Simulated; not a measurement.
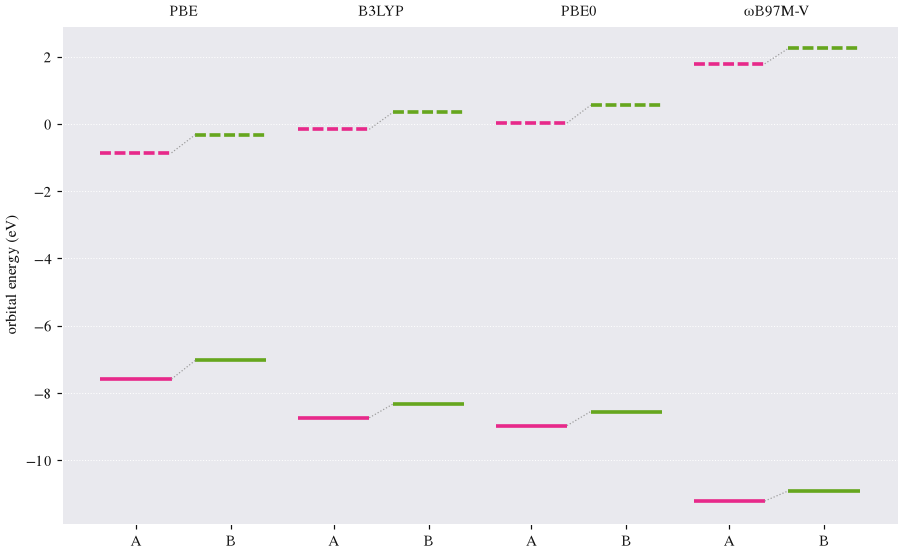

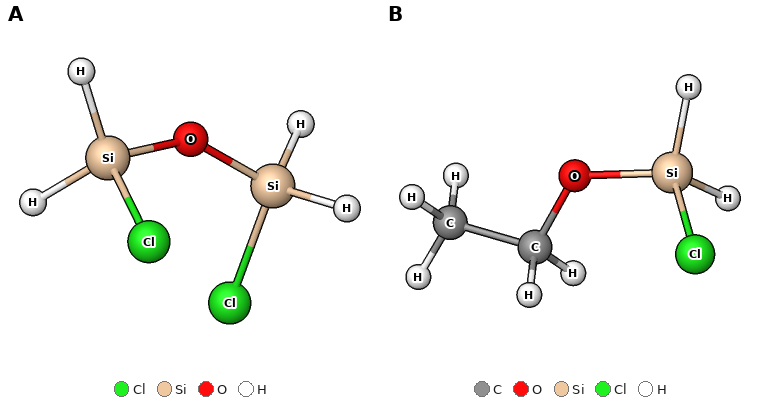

One change: A, Si₂H₄OCl₂ (SMILES Cl[SiH2]O[SiH2]Cl), becomes B, C₂H₇ClOSi (SMILES CCO[SiH2]Cl). SiH₂Cl (bound through Si) on O is replaced by C₂H₅. HOMO (solid) and LUMO (dashed) computed in def2-TZVPP at PBE0-D4/def2-TZVP geometries, both minima by their frequencies, gas phase. Empty levels above zero depend strongly on the basis.

Q: What does the change do to HOMO and LUMO?

A: PBE: the HOMO rises by 0.55 eV, the LUMO rises by 0.54 eV, and the separation goes from 6.73 to 6.71 eV. B3LYP: the HOMO rises by 0.41 eV, the LUMO rises by 0.51 eV, and the separation goes from 8.58 to 8.68 eV. PBE0: the HOMO rises by 0.42 eV, the LUMO rises by 0.53 eV, and the separation goes from 9.00 to 9.11 eV. ωB97M-V: the HOMO rises by 0.30 eV, the LUMO rises by 0.46 eV, and the separation goes from 13.00 to 13.16 eV.

Q: Do the functionals agree on the effect?

A: They agree on the direction for both levels; the HOMO shift lies between 0.30 and 0.55 eV and the LUMO shift between 0.46 and 0.54 eV, while the separations themselves differ by up to 6.4 eV between functionals.

Note: one conformer of each flexible molecule.
